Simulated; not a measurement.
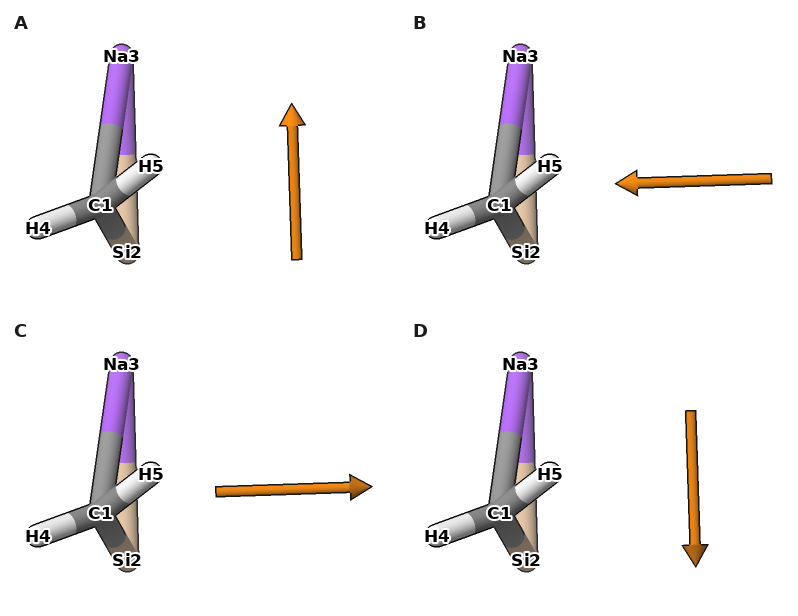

The same molecule four times, each with an arrow. Charge 0, doublet. The geometry was computed by an optimisation with PBE0-D4/def2-TZVP. No frequency run is at hand to confirm it as a minimum. Properties computed with UKS PBE0-D4/def2-TZVP.

Which arrow points along the dipole moment, from the negative to the positive end?

Answer. A. The dipole moment is 7.10 D; it points from the side of Si2 to the side of Na3 (the outermost atoms at the two ends).

A run of the PBE0-D4/def2-TZVP calculation behind this (5 atoms in its input) took 27 s of wall time on 2 threads of Intel Xeon Platinum 8259CL. The host was shared, so the time is rough. The program was a development build.
